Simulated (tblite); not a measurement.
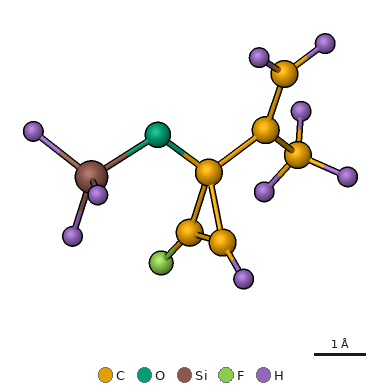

C₆H₉FOSi, before the relaxation. Style: ball-and-stick. Shown at a tilt.

Theory: GFN2-xTB geometry optimisation, gas phase in tblite.

```xyz
18

C    -1.8475   -0.9482    1.1298
C    -1.3078   -0.2626    0.1206
C    -2.0772    0.1788   -1.0634
C     0.1600    0.1080    0.1201
O     0.9529   -0.8742    0.6582
Si    2.6105   -0.5732    0.6985
C     0.5330    1.5341    0.0702
C     0.6883    0.8263   -1.0586
F     1.0747    0.8762   -2.3624
H    -2.8944   -1.2103    1.1439
H    -1.2397   -1.2523    1.9823
H    -2.6559   -0.7087   -1.4035
H    -1.3745    0.4273   -1.8915
H    -2.7425    1.0299   -0.8460
H     3.2843   -1.8891    0.6933
H     3.1260    0.1308   -0.4876
H     3.0650    0.1069    1.9254
H     0.6359    2.5065    0.5591
```

Q: Predict the outcome.

A: The atom that moves furthest after the best rigid fit is H15 (1.22 Å). Largest moves by element: H 1.22 Å, C 0.66 Å, O 0.27 Å, Si 0.23 Å, F 0.16 Å. Some distances before and after: O5–Si6 1.685 → 1.621 Å, C4–C7 1.475 → 1.530 Å, C7–C8 1.341 → 1.299 Å, C8–F9 1.361 → 1.321 Å. Bond angles that change, for instance: C4–O5–Si6 116.7° → 131.6°, H15–Si6–H16 105.3° → 113.4°, O5–Si6–H15 106.8° → 98.9°. Among other motions, torsion angles change about C2–C3 by about 45°, C2–C4 by about 30°, O5–Si6 by about 25°. Over 153 geometry steps the energy falls by 0.622 eV.

History of the run:

```json
{"step": "0", "E − E(0), eV": "0.0000"}
{"step": "1", "E − E(0), eV": "-0.2395"}
{"step": "2", "E − E(0), eV": "-0.3093"}
{"step": "3", "E − E(0), eV": "-0.3431"}
{"step": "4", "E − E(0), eV": "-0.3699"}
{"step": "5", "E − E(0), eV": "-0.3938"}
{"step": "6", "E − E(0), eV": "-0.4076"}
{"step": "7", "E − E(0), eV": "-0.4210"}
{"step": "8", "E − E(0), eV": "-0.4280"}
{"step": "9", "E − E(0), eV": "-0.4338"}
{"step": "10", "E − E(0), eV": "-0.4394"}
{"step": "18", "E − E(0), eV": "-0.4949"}
{"step": "25", "E − E(0), eV": "-0.5300"}
{"step": "33", "E − E(0), eV": "-0.5440"}
{"step": "40", "E − E(0), eV": "-0.5495"}
{"step": "48", "E − E(0), eV": "-0.5611"}
{"step": "55", "E − E(0), eV": "-0.5737"}
{"step": "63", "E − E(0), eV": "-0.5919"}
{"step": "70", "E − E(0), eV": "-0.6006"}
{"step": "78", "E − E(0), eV": "-0.6049"}
{"step": "85", "E − E(0), eV": "-0.6070"}
{"step": "93", "E − E(0), eV": "-0.6089"}
{"step": "100", "E − E(0), eV": "-0.6113"}
{"step": "108", "E − E(0), eV": "-0.6134"}
{"step": "115", "E − E(0), eV": "-0.6141"}
{"step": "123", "E − E(0), eV": "-0.6161"}
{"step": "130", "E − E(0), eV": "-0.6193"}
{"step": "138", "E − E(0), eV": "-0.6210"}
{"step": "145", "E − E(0), eV": "-0.6217"}
{"step": "153", "E − E(0), eV": "-0.6221"}
```

The structure at the end:

```xyz
18

C    -1.5801   -1.4065    0.7362
C    -1.2360   -0.3477    0.0173
C    -2.2138    0.4365   -0.8053
C     0.1716    0.1399   -0.0277
O     1.0379   -0.6307    0.7227
Si    2.6443   -0.5562    0.9255
C     0.4629    1.6320   -0.1966
C     0.6846    0.8646   -1.2211
F     1.1264    0.7554   -2.4614
H    -2.5960   -1.7602    0.7650
H    -0.8554   -1.9494    1.3154
H    -3.2078    0.0087   -0.7166
H    -1.9208    0.4316   -1.8546
H    -2.2428    1.4738   -0.4740
H     2.8139   -1.7005    1.8033
H     3.3595   -0.6877   -0.3461
H     3.0397    0.7162    1.5376
H     0.5031    2.5864    0.2688
```

After the run, drawn alike:

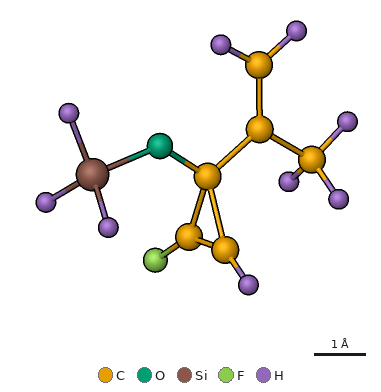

Run time: the GFN2-xTB geometry optimisation behind this (18 atoms in its input) took 2 s (wall time) on one thread of Arm Neoverse N1, with a peak memory of 0.18 GiB. The host was shared with other jobs.
